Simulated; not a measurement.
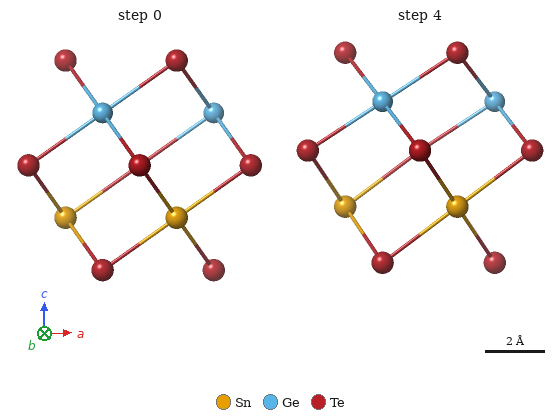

The structure of crystalline Sn3Ge2Te5 (a generated structure, set up in R-3m) (coarse preliminary run) before (left) and after (right) a relaxation, at one scale.

A ball-and-stick model of the atoms within 5.0 Å of the atom that moves most (axes of the conventional cell (3 times the calculation's cell)), seen along the b axis. Lengths and directions refer to the drawn axes.

Method: DFT PBE, scalar-relativistic, plane waves, PAW. (plane-wave cutoff 420 eV; k-point mesh 6 × 6 × 6; occupations gaussian; smearing width 0.1 eV; no spin polarisation; cell and atoms relaxed; force threshold 0.04 eV/Å; at most 70 steps)

### Summarise the run.

Over 3 accepted moves (4 points after the start) the energy falls by 29.0 meV per atom. The largest force component goes from 0.67 to 0.0083 eV/Å. Pressure: 1.91 GPa at the start and −0.01 GPa at the end. The SCF was repeated once at an unchanged geometry on a basis and grid sized afresh for the cell, which shifted the energy by 0.2 meV per atom at most. The largest moves relative to the cell, 0.29 Å, are those of Te atoms. Largest moves by element: Te 0.29 Å, Sn 0.19 Å, Ge 0.14 Å. Cell: a = b 4.373 → 4.412 Å (+0.9 %), c 53.556 → 54.354 Å (+1.5 %). Volume +3.3 %. Among the contacts that change: Sn–Te 3.092 → 3.185 Å, Ge–Te 3.092 → 3.043 Å. Bond angles that change, for instance: Sn–Te–Ge 180.0° → 176.3°, Te–Ge–Te 90.0° → 92.9°, Ge–Te–Ge 90.0° → 92.9°. The space group stays R-3m (No. 166). The run took 38 s on 4 threads of Intel(R) Xeon(R) 6975P-C (Granite Rapids) (shared host), peak memory 1.4 GiB.
